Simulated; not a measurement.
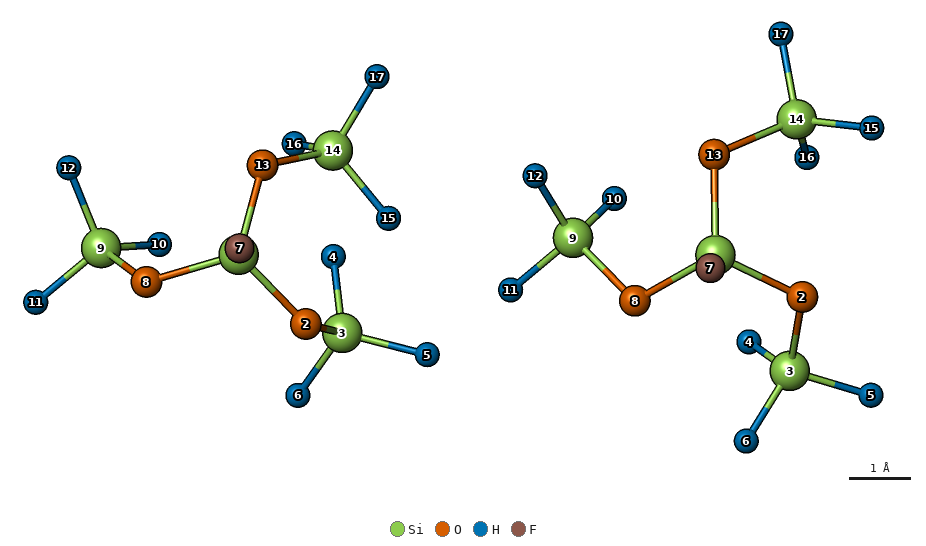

Two geometries of Si₄H₉O₃F, drawn at one scale. One is the start of a relaxation, the other its converged end. A ball-and-stick model, seen face on.

All numbers below come from RKS PBE-D4/STO-3G. Settings: no spin polarisation; force threshold 0.02 eV/Å; at most 40 steps.

> Which one is relaxed?

The right one is the relaxed one. The run prepares the start of a later molecular dynamics calculation, from a guessed geometry. The energy falls by 2.466 eV in 16 accepted moves (17 points after the start). The largest force component goes from 3.1 to 0.0026 eV/Å. The line search rejected the trial step at point 13 of the run, counted from 0. The forces were under the threshold at step 14 (counted from 0), but the run went on from there. The atom that moves furthest after the best rigid fit is an H atom (1.87 Å). By element the largest moves are H 1.87 Å, O 0.83 Å, Si 0.68 Å, F 0.47 Å. Near-neighbour distances that change, for instance: H–Si 2.065 → 4.463 Å, H–Si 1.985 → 4.181 Å, Si–Si 3.046 → 4.224 Å, F–Si 1.590 → 1.638 Å. Bond angles that change, for instance: Si–O–Si 125.0° → 114.9°, O–Si–H 109.5° → 104.9°, O–Si–H 109.5° → 105.0°. Among other motions, groups turn about O–Si by about 75°, O–Si by about 40°, O–Si by about 35°.

Limits of the set-up: STO-3G is a minimal basis, so the numbers are rough.

Timing: the PBE-D4/STO-3G relaxation behind this (17 atoms in its input) needed 1.9 min (wall time) on one thread of Arm Neoverse V2, with a peak memory of 0.15 GiB. The command was `dft run input.yaml --threads 1 --pin off --max-ram 2048MiB --backend cpu --events-out ev --progress --plain --runs-dir out`. The host was shared with other jobs. The program was a development build.
